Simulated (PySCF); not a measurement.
## Electronic structure of C$_{2}$H$_{7}$CuS$_{2}$ (Cu(SMe2)(SH)) in real space

Input

```
{"job": {"kind": "uv", "xc": "wB97X-D", "basis": "def2-SVPD", "ip": false, "nstates": 15}, "charge": 0, "multiplicity": 1}
Cu    -0.669875    -0.346649    -1.603611
S     -0.605377    -0.330653     0.609012
C     -0.284212     1.399810     1.024988
C      0.992563    -1.075431     1.013011
H      0.572216     1.789216     0.458304
H     -0.106784     1.495187     2.105716
H     -1.185848     1.964701     0.752954
H      1.803241    -0.602248     0.442915
H      1.177725    -0.990263     2.093210
H      0.926496    -2.136391     0.738500
S     -0.647132    -0.324901    -3.745384
H     -1.857553    -0.925118    -3.838634
```

Launched as:

```sh
OMP_NUM_THREADS=1 python probes_run.py task.json out
```

Geometry: PBE0-D3(BJ)/def2-SVP.

These are results of wB97X-D/def2-SVPD, SCF density, gas phase (PySCF), not measurements.

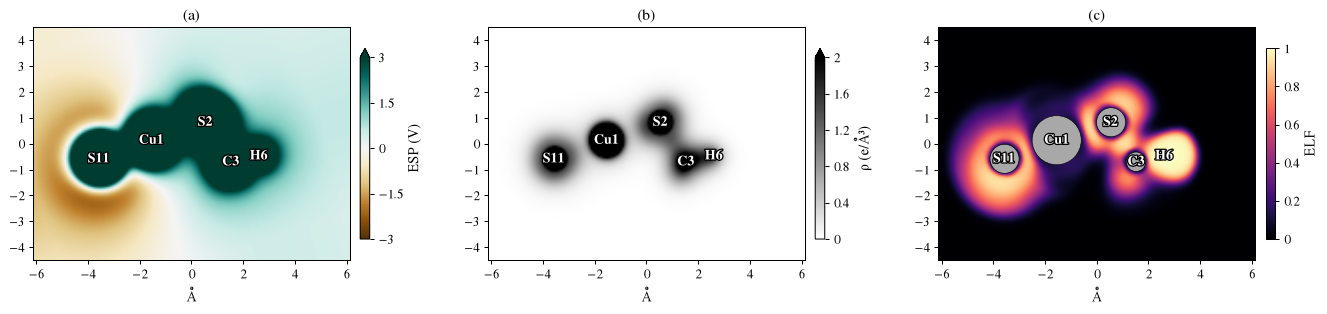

Figure 1. (a) molecular electrostatic potential; (b) electron density; (c) ELF on the plane of atoms Cu1, S2 and C3. Grey discs cover the atomic cores in the ELF map.

Describe what can be read from this map.

Answer. The plane passes through Cu, S, C and H nuclei.
C–S (1.81 Å): ρ at the midpoint is about 1.3 e/Å³; the ELF peaks at about 0.95 between the atoms, as expected for localised, covalent bonding.
Cu–S (2.14 Å): the density is about 0.67 e/Å³ at the midpoint; the ELF peaks at about 0.85 in the valence shell of S, 0.9 Å from its nucleus, and is about 0.50 at the midpoint.
C–H (1.10 Å): ρ is about 1.9 e/Å³ halfway; the ELF climbs to about 1 towards the hydrogen, as it does in any bond to H (a covalent bond by its length).
Cu–S (2.21 Å): ρ is about 0.6 e/Å³ halfway; the ELF peaks at about 0.90 between the atoms.
In this plane, outside the dense part of the molecule, the potential is most negative (−2.1 V) near S11.

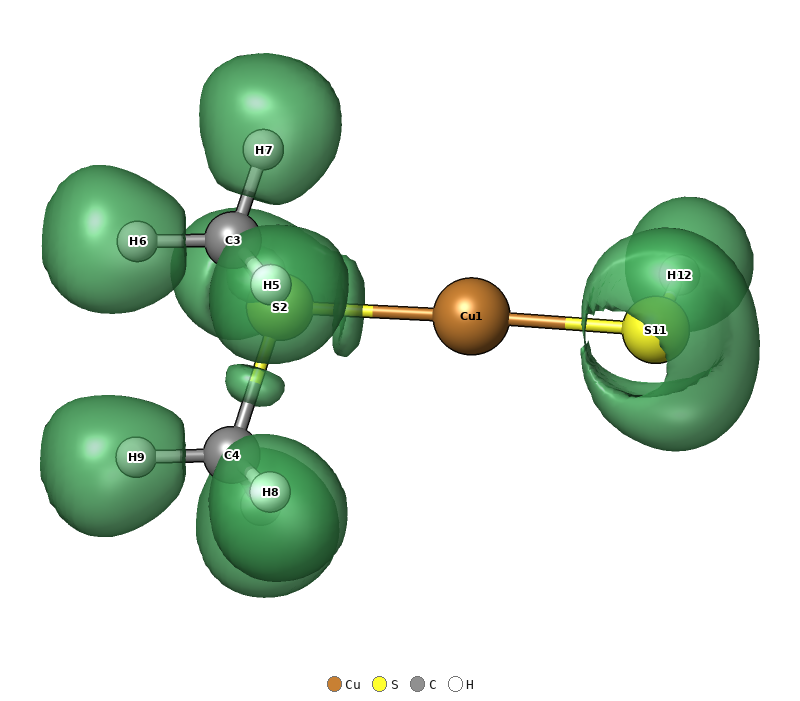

Figure 2. Isosurface of the ELF at 0.85 (green), seen at a tilt. Only the valence region is drawn (cores and ρ < 0.01 e/Å³ removed).

Where are the electrons localised?

Answer. The ELF exceeds this value in two regions between bonded C–S atoms (shared pairs), seven regions around hydrogen nuclei, one lobe on S, pointing away from the bonds (lone pairs) and one region wrapped around S (its valence shell).

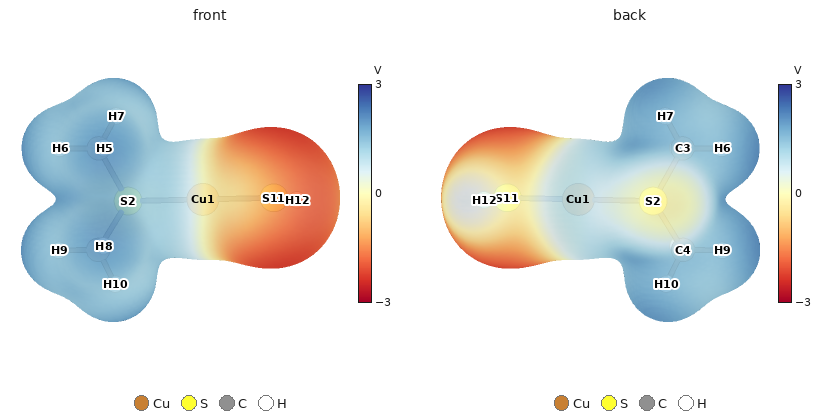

Figure 3. The molecular electrostatic potential painted on the density surface at 0.004 e/bohr³, seen from the front and from behind; red is negative and blue positive.

Which sites attract a positive test charge, and which a negative one?

Answer. A positive charge is drawn to the negative regions and a negative charge to the positive ones. The most negative region (about −2.2 V) lies over S11, the most positive (about +2.1 V) over H6 and H9.

How polar is the molecule by this calculation?

Answer. Its dipole moment is 8.06 D.

Time and hardware: the TDDFT wB97X-D/def2-SVPD run behind this (12 atoms in its input) took 48 s on one thread of Arm Neoverse V2, with a peak memory of 0.88 GiB. The host was shared with other jobs, which can slow a run.
